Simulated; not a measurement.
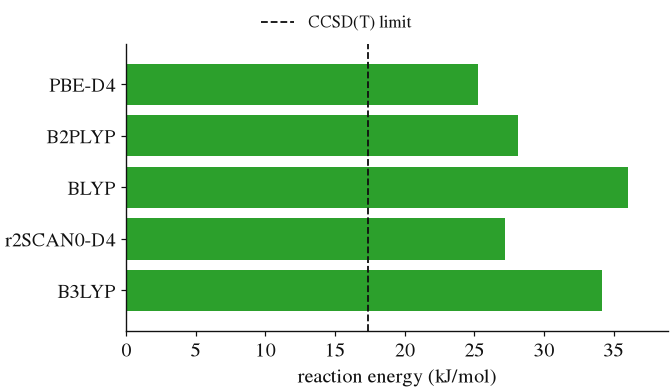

Electronic reaction energy of GaHOBrF ([OH][Ga]([F])[Br]) + CH₄O (CO) → CH₄BrGaO₂ (C[O][Ga]([OH])[Br]) + HF (F) (SMILES in brackets) at several levels (functionals in def2-TZVPP unless a basis is named), isolated molecules at PBE0-D4 triple-zeta geometries, minima by their frequencies, no zero-point or thermal terms. The line is frozen-core CCSD(T) at the basis limit (MP2 extrapolated from triple and quadruple zeta, plus CCSD(T) less MP2 in a smaller set). B2PLYP holds a correlation term that converges slowly with the basis, so part of the distance to the limit is basis error. No dispersion term is added to B2PLYP, BLYP and B3LYP.

Q: Which level comes closest to the line (CCSD(T) limit), and which misses most?

A: Closest PBE-D4 (25.3 kJ/mol), against 17.4 kJ/mol; farthest BLYP (36.0 kJ/mol).

Q: What range do the values span, the line included?

A: From 17.4 kJ/mol (CCSD(T) limit) to 36.0 kJ/mol (BLYP).

Note: no scalar relativity up to krypton; outer-core shells are correlated without core-valence functions, which makes the correlated values less sure; one conformer of each flexible molecule.
